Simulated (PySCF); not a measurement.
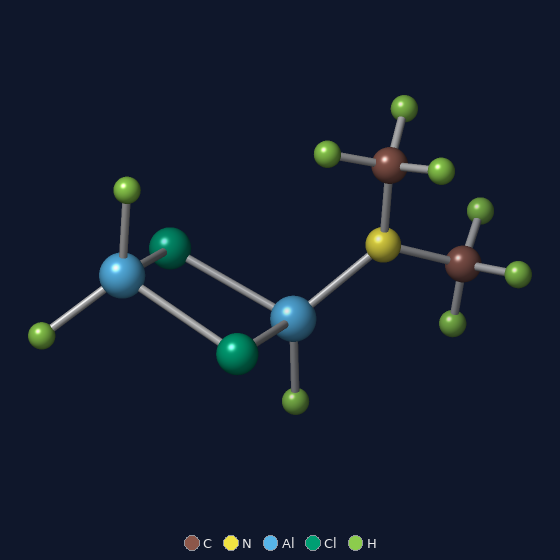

Geometry used (C₂H₉Al₂Cl₂N, SMILES C[N](C)[AlH-]1[Cl+][AlH2-][Cl+]1, singlet).

Vertical TDDFT excitations, CAM-B3LYP/def2-SVPD, PySCF 2.14.0, at a GFN2-xTB geometry (no frequency check), gas phase.

### Predict the low-lying singlet excitations and the spectrum.

The lowest singlet lies at 5.64 eV (220 nm, f = 0.000); the brightest of the first 8 is S2 at 5.72 eV (217 nm), f = 0.091, mainly HOMO → LUMO (84 %). No singlet lies below 3.1 eV (beyond 400 nm), so at this level no vertical transition falls in the visible.


| state | E (eV) | λ (nm) | f | main character |
| --- | --- | --- | --- | --- |
| S1 | 5.64 | 220 | 0.000 | HOMO → LUMO+1 (62 %) |
| S2 | 5.72 | 217 | 0.091 | HOMO → LUMO (84 %) |
| S3 | 6.16 | 201 | 0.000 | HOMO → LUMO+2 (38 %) |
| S4 | 6.61 | 188 | 0.019 | HOMO → LUMO+7 (20 %) |
| S5 | 6.86 | 181 | 0.000 | HOMO−1 → LUMO (84 %) |
| S6 | 6.90 | 180 | 0.032 | HOMO → LUMO+6 (38 %) |
| S7 | 7.04 | 176 | 0.009 | HOMO → LUMO+4 (78 %) |
| S8 | 7.07 | 175 | 0.004 | HOMO → LUMO+7 (42 %) |

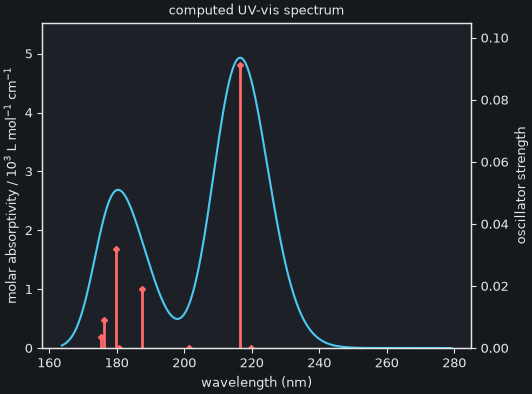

The lowest 8 singlet states are shown; each is broadened by a Gaussian of 1/e half-width 0.30 eV. Sticks give oscillator strengths (right axis).

Known limits of this run: the tight-binding geometry is rougher than a DFT one and adds to the error; one conformer of a flexible molecule; core orbitals are frozen in the response.

The TDDFT CAM-B3LYP/def2-SVPD run behind this (16 atoms in its input) needed 43 s of wall time on one thread of Arm Neoverse V2, with a peak memory of 1.1 GiB. The host was shared with other jobs, which can slow a run.
